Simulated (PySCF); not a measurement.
Input

```
{"job": {"kind": "inter", "xc": "PBE0", "basis": "def2-SVP", "disp": "d3bj", "pairs": true}, "charge": -1, "multiplicity": 1, "parts": [{"atoms": "0-9", "charge": -1, "multiplicity": 1}, {"atoms": "10-13", "charge": 0, "multiplicity": 1}, {"atoms": "14-17", "charge": 0, "multiplicity": 1}, {"atoms": "18-21", "charge": 0, "multiplicity": 1}]}
C     -1.306555     1.645100    -0.628428
O     -0.092361     1.979325     0.034970
C      0.973391     2.193034    -0.802177
F      1.018788     3.512154    -1.274690
C      1.731488     1.230435    -1.366038
O      1.776669     0.008636    -1.165623
F      2.714958     1.745478    -2.261339
H     -2.064729     1.540024     0.148360
H     -1.602831     2.438163    -1.324016
H     -1.201163     0.703080    -1.173908
N     -0.231584    -1.649583    -2.402127
H     -0.298008    -1.214411    -3.316840
H      0.432935    -1.076856    -1.868950
H      0.231585    -2.542354    -2.537780
N     -1.792569    -2.149578     0.268282
H     -1.422350    -2.155822    -0.681680
H     -2.379038    -1.321704     0.322728
H     -0.986628    -1.945172     0.859763
N      0.666557    -0.697821     1.482976
H      0.182192     0.193255     1.553317
H      1.460477    -0.638791     2.114040
H      1.063911    -0.686188     0.540280
```

Command:

```sh
OMP_NUM_THREADS=1 python cluster_run.py task.json out
```

Geometry: GFN2-xTB.

Computed with PySCF 2.14.0, PBE0-D3(BJ)/def2-SVP, SCF density, gas phase.

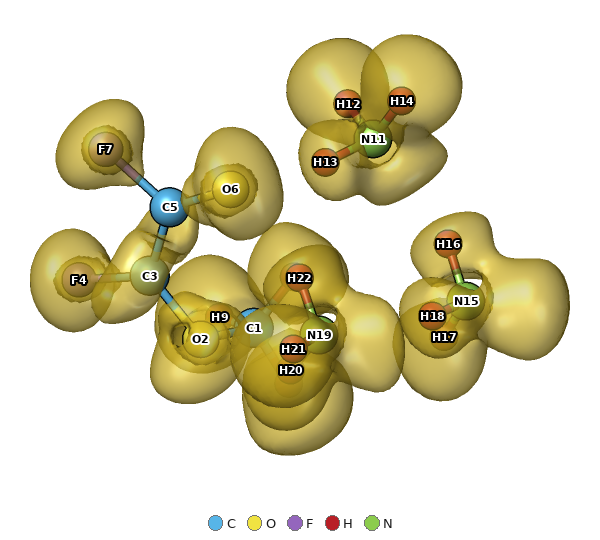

C$_{3}$H$_{3}$F$_{2}$O$_{2}$···NH$_{3}$···NH$_{3}$···NH$_{3}$ (charge −1). Isosurface of the electron localisation function at 0.75 (yellow), seen at a tilt. Only the valence region is drawn (cores and ρ < 0.01 e/Å³ removed).

> Describe the localisation domains.

At this value the surface marks out one region between bonded C–C atoms (shared pairs), three regions around hydrogen nuclei, two regions on F in which the atom's valence shell and bonds are merged, two regions on O in which the atom's valence shell and bonds are merged and three joined regions spread over several atoms (H, N), in which their bonds and any lone pairs are merged.

Values along some short contacts:
O6···H13 (1.87 Å): the ELF dips to about 0.15 between them; by its geometry a hydrogen bond between the two molecules, with no shared pair. C–O (1.24 Å): the ELF peaks at about 0.90 between the atoms; a polar covalent bond.

Timing: the PySCF run behind this (22 atoms in its input) took 3.4 min on one thread of Arm Neoverse V2, with a peak memory of 0.67 GiB. The host was shared, so the time is rough.
